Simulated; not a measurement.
# Ge3H (hydrogen-terminated (111) film, 6 layers): the gap up the ladder of methods

Which level of theory is worth its cost for the gap of Ge3H (hydrogen-terminated (111) film, 6 layers)?

Calculated with an electronic-structure code; density functionals, hybrids and G0W0, plane waves, PAW.

### 1. Starting point

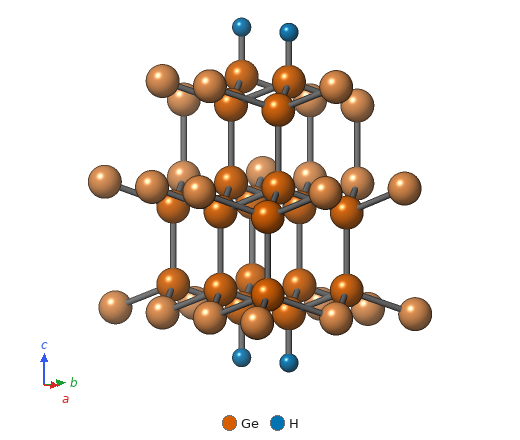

The cell as given, from the side, with the c axis up (germanium orange, hydrogen blue). 2×1×1 cells are drawn. Some periodic images of atoms are drawn too.

The cell holds 8 atoms: 6 Ge and 2 H. Its edges and angles: a = 4.001 Å, b = 4.001 Å, c = 43.900 Å, α = 90.0°, β = 90.0°, γ = 120.0°. It derives from Ge. Vacuum lies along c.

The structure was relaxed with PBEsol (ions only). The runs that relaxed it are not among those shown. The Coulomb interaction is cut off across the vacuum.

### 2. PBEsol on the 6×6×1 mesh

Levels along a band path, at the cheap level, show where the edges lie and whether the meshes to come will hold them.

This step: DFT, PBEsol, plane waves, PAW; PAW set soft_1.

Input file input.yaml:

```yaml
crystal:
  lattice:
    - [4.000810168, 0.0, 0.0]
    - [-2.000405084, 3.4648032412, 0.0]
    - [0.0, 0.0, 43.9]
  atoms:
    - { symbol: Ge, position: [0.3333333333, 0.6666666667, 0.4172375735] }
    - { symbol: Ge, position: [0.0, 0.0, 0.4350418714] }
    - { symbol: Ge, position: [0.0, 0.0, 0.4906877704] }
    - { symbol: Ge, position: [0.6666666667, 0.3333333333, 0.5093122296] }
    - { symbol: Ge, position: [0.6666666667, 0.3333333333, 0.5649581286] }
    - { symbol: Ge, position: [0.3333333333, 0.6666666667, 0.5827624265] }
    - { symbol: H, position: [0.3333333333, 0.6666666667, 0.3818705692] }
    - { symbol: H, position: [0.3333333333, 0.6666666667, 0.6181294308] }
  periodic: [true, true, false]
kpoints:
  mp_grid: { grid: [6, 6, 1] }
  band_path:
    path:
      - [0, 0, 0]
      - [0.5, 0, 0]
      - [0.3333333333333, 0.3333333333333, 0]
      - [0, 0, 0]
    npoints: 10
hamiltonian:
  xc: pbesol
  pseudopotentials: { kind: paw, paw: { folder: soft_1 }, xc_functional: pbe }
scf:
  occupations: { method: fermi_dirac, width: 0.02 }
  n_extra_bands: 6
output:
  eigenvalues: true
  forces: true
  stress: true
  write_density: true
  write_potential: true
  elf: true
  volumetric_format: npy
```

Started as:

```
$ dft run input.yaml --threads 3 --pin off --max-ram 92160MiB --backend cuda --events-out ev --progress --plain --runs-dir out --devices 1 --max-vram 13GiB
```

Numbers of over 12 decimals in the logs are rounded to 6 here.

The log of the run:

```text
scf.n_extra_bands = 6 over 43 filled bands (N_el = 86.0): the run solves 49 bands
GPUs: using 1 of 1 available (devices: 1).
Engine: dft, x86_64-unknown-linux-gnu
Pseudopotentials: kind: paw
Pseudopotential: Ge, paw, valence charge 14, recommended cutoff 420 eV (normal), soft_1/Ge.paw
Pseudopotential: H, paw, valence charge 1, recommended cutoff 420 eV (normal), soft_1/H.paw
Functional definition: PBEsol
  exchange = pbesol_x
  correlation = pbesol_c
device memory: the entry about to start is reckoned to put 6.1 GiB on a device that reports 42.3 GiB free (of which the cap on the GPU budget leaves the run 13.0 GiB)
GPU FFT provider: cuFFT
GPU libraries: cuBLAS 13.8.2, cuFFT 12.4.0, cuSOLVER 12.3.4
Crystal: 8 atoms, lattice volume = 608.543 Å³
Basis set: ecut = 420 eV, 11979 PW (Γ), exchange–correlation on 54×54×600 points (8 copies of the dense FFT grid, shifted against one another)
Bands: 49, of which v1, the nominal top of the filled ones, is band 43 counted from 1 (42 counted from 0)
Symmetry: 12 space group operations
Space group: P-3m1 (ITA 164), of the structure as read, at distance tolerance 8.5e-5 Å
k-points: 7 of 36
Non-local potential: Ge, projectors of the file, l = 0: 2, l = 1: 2, l = 2: 3, l = 3: 1
Non-local potential: H, projectors of the file, l = 0: 2, l = 1: 1
PAW form: soft (Blöchl's): semilocal exchange-correlation on the pseudo side does not see the compensation charge
PAW frozen core: Ge, regenerated for the run's functional, and the local potential with it (the file was generated under x = pbe(κ = 0.804, μ = 0.219515), c = pbe(β = 0.066725))
PAW one-centre angular grid: Ge, 590 points (default); XC on 64 Gauss nodes
PAW one-centre angular grid: H, 110 points (default); XC on 64 Gauss nodes
Initial density: superposition of atomic densities (neutral atoms: chi_scale 0, normalization atom)
Initial wavefunctions: pseudopotential atomic-orbital guess
GPU buffer pool allocated for 218700 grid points (all kernels)
GPU transforms: local potential and band sums: pruned to the plane-wave sphere, on 27×27×300
Functional: x = pbesol(κ = 0.804, μ = 0.123457), c = pbesol(β = 0.046)
iter 1 solved again at ethr=3.05e-3 eV; its pass at ethr=3.10e-3 eV (dr2=2.63e0 eV) is discarded
SCF iter   1: F=—  HF=-25552.328916 eV  |F-HF|=—  |Δ(HF+E_count)|=         —  Δρ=2.26e-2  dr2=2.61e0  ethr=3.05e-3  ⟨swp⟩=1.0  Hψ=2031  notcnv=0
preconditioner: auto → Resta (q_TF=auto, 1.969 Å⁻¹)  ε∞=1.4  [insulator: Δε(μ)=0.567 eV  Ē_g=21.408 eV  σ=0.020 eV  W_gap=1.00  n_scr=92 (ndim 8)  ℏωp=14.0 eV  f_vac=0.721  D(μ)=0.00/eV (n_scr^D=0)  ε∞_Penn≈1.4  vacuum switching on, ρ_ref=3.3e-2 e/Å³]
SCF iter   2: F=—  HF=-25551.790521 eV  |F-HF|=—  |Δ(HF+E_count)|=   5.38e-1  Δρ=1.03e-2  dr2=5.26e-1  ethr=3.04e-3  ⟨swp⟩=3.4  Hψ=474  notcnv=0
SCF iter   3: F=—  HF=-25551.709422 eV  |F-HF|=—  |Δ(HF+E_count)|=   8.11e-2  Δρ=2.22e-3  dr2=2.09e-1  ethr=6.12e-4  ⟨swp⟩=4.9  Hψ=590  notcnv=0  defer=7
SCF iter   4: F=—  HF=-25551.676327 eV  |F-HF|=—  |Δ(HF+E_count)|=   3.31e-2  Δρ=9.81e-4  dr2=9.53e-3  ethr=2.43e-4  ⟨swp⟩=4.1  Hψ=528  notcnv=0  defer=12
SCF iter   5: F=—  HF=-25551.675944 eV  |F-HF|=—  |Δ(HF+E_count)|=   3.83e-4  Δρ=3.54e-4  dr2=2.87e-4  ethr=1.11e-5  ⟨swp⟩=3.1  Hψ=514  notcnv=0  defer=12
SCF iter   6: F=—  HF=-25551.676112 eV  |F-HF|=—  |Δ(HF+E_count)|=   1.67e-4  Δρ=6.64e-5  dr2=2.11e-5  ethr=3.33e-7  ⟨swp⟩=3.0  Hψ=667  notcnv=0  defer=12
SCF iter   7: F=—  HF=-25551.676238 eV  |F-HF|=—  |Δ(HF+E_count)|=   1.26e-4  Δρ=1.33e-5  dr2=7.82e-7  ethr=2.45e-8  ⟨swp⟩=2.7  Hψ=646  notcnv=0  defer=12
SCF iter   8: F=-25551.676238 eV  HF=-25551.676238 eV  |F-HF|=3.89e-8  |Δ(HF+E_count)|=   4.39e-7  Δρ=3.76e-6  dr2=8.61e-8  ethr=1.16e-10  ⟨swp⟩=23.3  Hψ=3904  notcnv=0
SCF 1 converged in 8 iterations: F = -25551.676238 eV  dr2 = 8.61e-8
[...]
device memory: the entry about to start is reckoned to put 4.3 GiB on a device that reports 40.8 GiB free (of which the cap on the GPU budget leaves the run 13.0 GiB)
NSCF: frozen V_eff on 31 k-points
WARN: The output density's exchange-correlation potential varies sharply where the density is thin. Do not read a vacuum level from v_tot or v_xc, or from such a field of the output density. On a cell that repeats whose density bears no net charge and no dipole along the vacuum's axis use v_es (v_loc + v_h of the components); under efield.dipole_correction with no amplitude use v_es + v_field, which holds any externa [...]
SCF converged after 8 iterations
Free energy (F): -25551.676238 eV
Harris-Foulkes:  -25551.676238 eV  (|F-HF|=3.89e-8)
Internal energy: -25551.676238 eV  (E = F + TS)
E sigma→0 (E₀):  -25551.676238 eV
Entropy (-TS):   -0.000000 eV (-0.000 meV/atom)
Fermi energy:    -4.154057 eV
--- Per-component energies (eV) ---
  E_band       = -1984.553805
  E_kinetic    = 582.813236
  E_local      = -388207.549408  (includes V_loc(G=0)·N_el)
  E_nonlocal   = 1320.705977
  E_hartree    = 193244.676781
  E_xc         = -442.535334
  E_vxc        = -411.817271  (∫ρ·V_xc dr)
  E_paw        = -11839.149628  (= ΣΔE_a)
  E_vpaw       = -1758.056244  (= ΣTr[D̂ρ^β])
  E_aug_tail   = -0.001680  (compensation charges beyond the density's cutoff)
  E_ewald      = 179783.856191
  E_core_change = 5.507627  (= ΣΔE_core)
  E_smearing   = -0.000000  (= −TS)
  E_closure    = 0.000000  (closes the sum)
  Σ components = -25551.676238   (vs F -25551.676238, Δ=0.00e0)
--- Forces (eV/Å), atoms counted from 1 ---
  atom   1  Ge    -0.00000000     0.00000000     0.00170509
  atom   2  Ge     0.00000000    -0.00000000     0.00725270
  atom   3  Ge     0.00000000     0.00000000    -0.00582513
  atom   4  Ge     0.00000000    -0.00000000     0.00582513
  atom   5  Ge    -0.00000000     0.00000000    -0.00725270
  atom   6  Ge    -0.00000000    -0.00000000    -0.00170509
  atom   7  H      0.00000000    -0.00000000    -0.00397850
  atom   8  H      0.00000000     0.00000000     0.00397850
  max |Σ_I F_I| component: 1.85e-17 eV/Å
--- 2D stress c σ (N/m, compression-positive) ---
        0.367624       0.000000       0.000000
        0.000000       0.367624       0.000000
        0.000000       0.000000       0.000000
  P = ½ c Tr σ = 0.3676 N/m
--- Band table (eV; the first three rows and the last of 7) ---
  k-point 0: bands = [... 39 lower, -4.9652, -4.9652, -4.4001, -4.4001, -3.9219, -3.5613, -3.5205, -1.4739, ... 2 higher]
  k-point 1: bands = [... 39 lower, -5.9979, -5.5896, -5.4892, -4.8576, -2.6155, -2.5112, -2.3987, -1.5101 (-1.5101°), ... 2 higher]
  k-point 2: bands = [... 39 lower, -6.7629, -6.2274, -6.0905, -5.5646, -3.2090, -3.0231, -2.7036, -1.8395, ... 2 higher]
  k-point 6: bands = [... 39 lower, -8.1006, -7.5097, -6.7625, -6.7625, -1.9700, -1.9700, -1.7983, 0.0300, ... 2 higher]
  ° read free of the cell's end (the report's vacuum.weakly_bound_levels)
```

Run time: 14 s. Hardware: 1 × NVIDIA H100 80GB HBM3 (shared by 6 runs) with 3 threads of AMD EPYC 7R13 (Zen 3), shared host; peak memory 1.1 GiB; 17 s of CPU time.

This step gave:

```yaml
filled_bands: 43
gap: 0.4783 eV
valence_top_at: Γ
conduction_bottom_at: Γ
least_direct_gap: 0.4783 eV
cell_height: 43.90 Å
thickness_between_outer_atoms: 10.37 Å
ionisation_potential_top_face: 4.400 eV
electron_affinity_top_face: 3.922 eV
```

The gap is direct, at Γ.

### 3. PBEsol+SOC on the 6×6×1 mesh

The many-body steps leave out spin-orbit coupling, so its effect is taken from a two-component run, with twice the bands.

This step: DFT, PBEsol with spin-orbit coupling, plane waves, PAW; PAW set soft_1.

Changes to input.yaml since step 2:

```diff
@@ -18,14 +18,13 @@
   band_path:
-    path:
-      - [0, 0, 0]
-      - [0.5, 0, 0]
-      - [0.3333333333333, 0.3333333333333, 0]
-      - [0, 0, 0]
-    npoints: 10
+    path: [[0.0, 0.0, 0.0], [0.5, 0.0, 0.0], [0.3333333333, 0.3333333333, 0.0]]
+    npoints: 1
 hamiltonian:
   xc: pbesol
-  pseudopotentials: { kind: paw, paw: { folder: soft_1 }, xc_functional: pbe }
+  pseudopotentials: { kind: paw_fr, paw: { folder: soft_1 }, xc_functional: pbe }
 scf:
   occupations: { method: fermi_dirac, width: 0.02 }
-  n_extra_bands: 6
+  n_extra_bands: 12
+magnetization:
+  noncollinear: true
+  spin_orbit: true
 output:
@@ -34,5 +33 @@
   stress: true
-  write_density: true
-  write_potential: true
-  elf: true
-  volumetric_format: npy
```

The log of the run:

```text
[...]
GPUs: using 1 of 1 available (devices: 1).
[...]
non-collinear run that drives no moment, with spin-orbit: no starting moment large enough to seed its density (crystal.atoms[].spin), no starting occupations that ask for one, no magnetisation constraint and no magnetic field, so the semilocal B_xc is pinned to zero
[...]
GPU FFT provider: cuFFT
GPU libraries: cuBLAS 13.8.2, cuFFT 12.4.0, cuSOLVER 12.3.4
Crystal: 8 atoms, lattice volume = 608.543 Å³
Basis set: ecut = 420 eV, 11979 PW (Γ), exchange–correlation on 54×54×600 points (8 copies of the dense FFT grid, shifted against one another)
Bands: 98, of which v1, the nominal top of the filled ones, is band 86 counted from 1 (85 counted from 0)
Symmetry: 12 space group operations + 12 with time reversal
[...]
k-points: 7 of 36
[...]
atom   5  Ge     0.00000000     0.00000000    -0.00738842
  atom   6  Ge     0.00000000    -0.00000000    -0.00148333
  atom   7  H      0.00000000    -0.00000000    -0.00222575
  atom   8  H      0.00000000     0.00000000     0.00222575
  max |Σ_I F_I| component: 1.85e-17 eV/Å
--- 2D stress c σ (N/m, compression-positive) ---
        0.348515       0.000000       0.000000
        0.000000       0.348515       0.000000
        0.000000       0.000000       0.000000
  P = ½ c Tr σ = 0.3485 N/m
--- Band table (eV; the first three rows and the last of 7) ---
  k-point 0: bands = [... 82 lower, -4.4906, -4.4906, -4.3024, -4.3024, -3.9201, -3.9201, -3.5604, -3.5604, ... 8 higher]
  k-point 1: bands = [... 82 lower, -5.4831, -5.4831, -4.8521, -4.8521, -2.6159, -2.6159, -2.5109, -2.5109, ... 8 higher]
  k-point 2: bands = [... 82 lower, -6.0967, -6.0967, -5.5557, -5.5557, -3.2076, -3.2076, -3.0219, -3.0219, ... 8 higher]
  k-point 6: bands = [... 82 lower, -6.7641, -6.7641, -6.7601, -6.7601, -1.9748, -1.9748, -1.9652, -1.9652, ... 8 higher]
  ° read free of the cell's end (the report's vacuum.weakly_bound_levels)
[key lines of the parts left out:]
SCF converged after 8 iterations
Magnetization: |M| = 0.0000 μB,  M = (+0.0000, +0.0000, +0.0000) μB
Free energy (F): -25552.241041 eV
Fermi energy:    -4.111280 eV
```

Run time: 15 s. Hardware: 1 × NVIDIA H100 80GB HBM3 (shared by 6 runs) with 3 threads; peak memory 1.2 GiB; 10 s of CPU time.

This step gave:

```yaml
gap: 0.3823 eV
valence_top_at: Γ
conduction_bottom_at: Γ
least_direct_gap: 0.3823 eV
cell_height: 43.90 Å
thickness_between_outer_atoms: 10.37 Å
ionisation_potential_top_face: 4.302 eV
electron_affinity_top_face: 3.920 eV
```

The gap stands −0.10 eV against PBEsol.

### 4. HSE06 on the 6×6×1 mesh

The screened hybrid is the usual rung above semilocal functionals: a quarter of exact exchange, cut off beyond a few ångström.

This step: DFT, HSE06, plane waves, PAW; PAW set soft_1.

Changes to input.yaml since step 3:

```diff
@@ -21,13 +21,8 @@
 hamiltonian:
-  xc: pbesol
-  pseudopotentials: { kind: paw_fr, paw: { folder: soft_1 }, xc_functional: pbe }
+  xc: hse06
+  pseudopotentials: { kind: paw, paw: { folder: soft_1 } }
 scf:
-  occupations: { method: fermi_dirac, width: 0.02 }
-  n_extra_bands: 12
-magnetization:
-  noncollinear: true
-  spin_orbit: true
+  occupations: { method: fixed }
+  n_extra_bands: 6
 output:
   eigenvalues: true
-  forces: true
-  stress: true
```

The log of the run:

```text
[...]
GPUs: using 1 of 1 available (devices: 1).
[...]
davidson cushion auto → on  (no smearing: the cushion is to keep the highest requested band from converging to the state above it; pin scf.eigensolver.cushion to override)
[...]
GPU FFT provider: cuFFT
GPU libraries: cuBLAS 13.8.2, cuFFT 12.4.0, cuSOLVER 12.3.4
Crystal: 8 atoms, lattice volume = 608.543 Å³
Basis set: ecut = 420 eV, 11979 PW (Γ)
[...]
k-point 0: bands = [... 39 lower, -5.3650, -5.3650, -4.7570, -4.7570, -3.5649, -3.1836, -3.0426, -1.1494, ... 2 higher]
  k-point 1: bands = [... 39 lower, -6.4863, -6.0642, -5.9268, -5.2443, -2.2131, -2.1738, -2.0230, -1.0797, ... 2 higher]
  k-point 2: bands = [... 39 lower, -7.3277, -6.7362, -6.5919, -6.0153, -2.9250, -2.6592, -2.3697, -1.4443, ... 2 higher]
  k-point 6: bands = [... 39 lower, -8.9354, -8.2344, -7.3098, -7.3098, -1.5727, -1.5727, -1.4539, 0.4812, ... 2 higher]
  the weakly bound empty levels are not read free of the cell's end (exact_exchange)
[key lines of the parts left out:]
Free energy (F): -25806.522529 eV
Fermi energy:    -4.756963 eV
```

The job ended after 53 s (1 × NVIDIA H100 80GB HBM3 (shared by 6 runs) with 3 threads; peak memory 1.9 GiB; 61 s of CPU time).

Numbers from this step:

- gap: 1.192 eV
- valence top at: Γ
- conduction bottom at: Γ
- least direct gap: 1.192 eV
- ionisation potential (top face): 4.757 eV
- electron affinity (top face): 3.565 eV

The gap stands +0.71 eV against PBEsol.

(Continued in part 2 of 2.)

[Paths, hosts, dates, memory and timing lines, banners, echoed tables and standing remarks are left out of the program output.]

[Logs are printed without paths, hosts, clocks, repeated set-up lines and the standing remarks that a program may print on its own settings, such as how far it seeks lower states.]

[Runs of the session that timed out or met a known fault of the program may be left out.]

[Cells called generated may have been cut or substituted from an entry of the Crystallography Open Database or the Materials Project.]

[Hosts, paths, dates, database ids (printed as entryN), source tags and the programs' standing remarks are cut or masked in the printed files.]
